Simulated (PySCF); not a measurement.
## Electronic structure of C3H6O2Si (SMILES O=C/C=C\O[SiH3]) in real space

```yaml
atoms:
  - { symbol: O, position_ang: [-2.7194, -1.0607, 0.5578] }
  - { symbol: C, position_ang: [-2.3002, -0.0679, 0.0374] }
  - { symbol: C, position_ang: [-1.2941, -0.0161, -1.0529] }
  - { symbol: C, position_ang: [0.0141, 0.0517, -0.8386] }
  - { symbol: O, position_ang: [0.5346, 0.0971, 0.3946] }
  - { symbol: Si, position_ang: [2.0658, 0.0111, 0.9532] }
  - { symbol: H, position_ang: [-2.6697, 0.9362, 0.3414] }
  - { symbol: H, position_ang: [-1.6846, -0.0370, -2.0579] }
  - { symbol: H, position_ang: [0.7187, 0.0898, -1.6625] }
  - { symbol: H, position_ang: [2.8827, 1.0555, 0.3284] }
  - { symbol: H, position_ang: [1.8042, 0.2333, 2.3632] }
  - { symbol: H, position_ang: [2.6480, -1.2932, 0.6358] }
```

Geometry: GFN2-xTB; a saddle point, not a minimum.

Computed with PBE0/pcSseg-1, SCF density, gas phase, non-relativistic (PySCF).

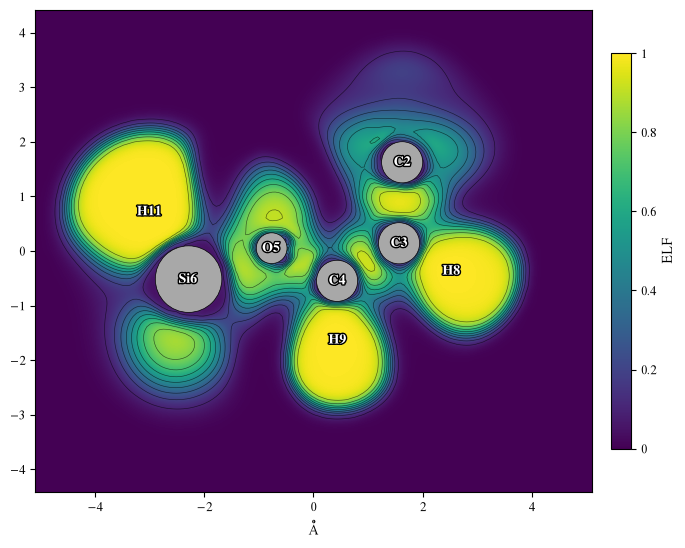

Figure 1. ELF on the plane of atoms C4, C3 and H8. Grey discs cover the atomic cores.

Q: Describe what can be read from this map.

A:
- The section cuts through C, O, Si and H sites.
- C–C (1.33 Å): the ELF peaks at about 0.90 between the atoms: a short, multiple covalent bond.
- Si–O (1.63 Å): the ELF peaks at about 0.85 between the atoms, as expected for a shared but strongly polarised pair.
- C–H (1.08 Å): the ELF climbs to about 1 towards the hydrogen, as it does in any bond to H (an ordinary covalent bond to hydrogen).
- C–O (1.34 Å): the ELF peaks at about 0.90 between the atoms; a shared but strongly polarised pair.
- C–C (1.48 Å): the ELF peaks at about 0.95 between the atoms; a shared electron pair.
- The ELF also peaks beside O5, away from the bonds: lone-pair regions.

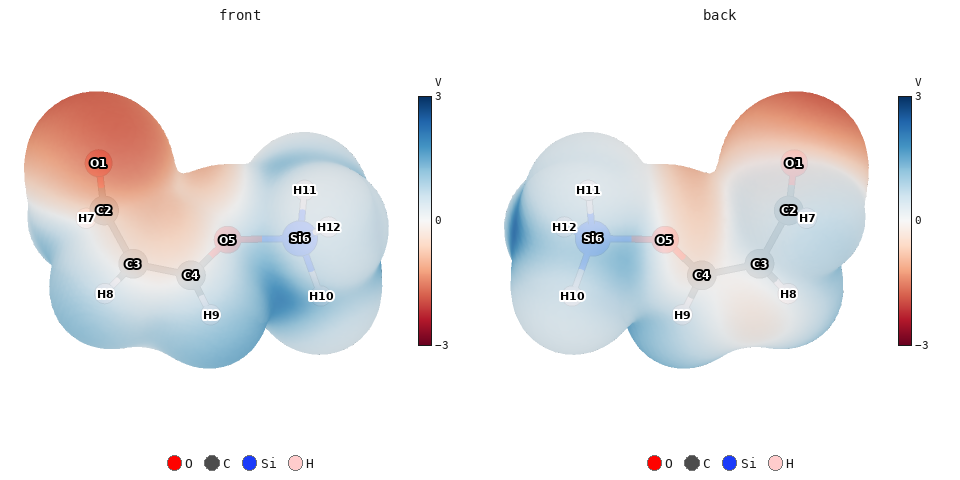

Figure 2. The molecular electrostatic potential painted on the density surface at 0.002 e/bohr³, seen from the front and from behind; red is negative and blue positive.

Q: Describe the electrostatic potential map.

A: The most negative region (about −1.7 V, or −39 kcal/mol for a unit charge) lies over O1, the most positive (about +2.1 V, or +48 kcal/mol for a unit charge) over Si6. O1 is a likely acceptor of a hydrogen bond.

The PBE0/pcSseg-1 NMR shielding run behind this (12 atoms in its input) took 14 s of wall time on one thread of Intel Xeon Platinum 8488C, with a peak memory of 0.7 GiB. The host was shared with other jobs.
